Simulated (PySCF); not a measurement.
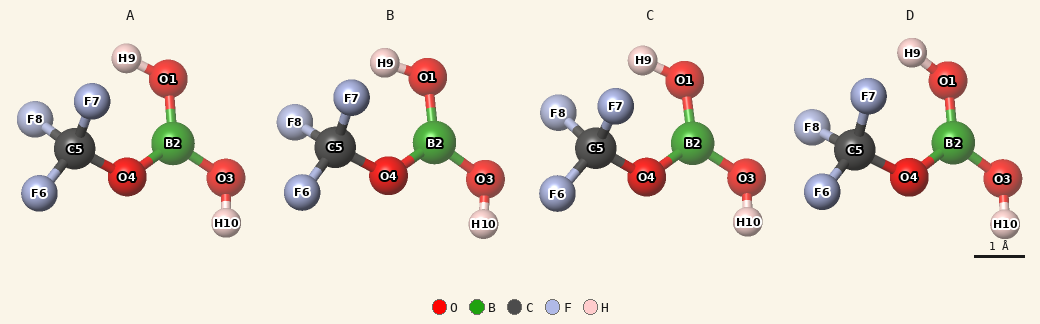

4 geometries from one relaxation of CH₂BF₃O₃, in shuffled order. Style: ball-and-stick. Shown at a tilt.

The start comes from GFN2-xTB. Its atoms were then displaced at random by about 0.01 Å.

Computed with PySCF, PBE0-D3(BJ)/def2-SVP geometry optimisation, gas phase. 

Q: Put them in the order of the run, from the start to the converged end.

A: D, B, A, C. They are steps 0, 1, 2, 7, at +3.69 kcal/mol, +1.43 kcal/mol, +0.53 kcal/mol relative to the last. The largest moves after the best rigid fit, 0.34 Å, are those of F8 and H9. By element the largest moves are F 0.34 Å, H 0.34 Å, O 0.11 Å, C 0.06 Å, B 0.03 Å. Some distances before and after: O1–B2 1.300 → 1.345 Å, B2–O3 1.314 → 1.347 Å, O1–H9 0.986 → 0.962 Å, C5–F7 1.357 → 1.334 Å. Bond angles that change, for instance: B2–O1–H9 121.1° → 115.3°, B2–O3–H10 117.0° → 112.5°, F6–C5–F7 106.2° → 108.5°. The energy falls by 3.69 kcal/mol in 7 geometry steps. The run took 42 s on 1 thread of Arm Neoverse V2 (shared host).
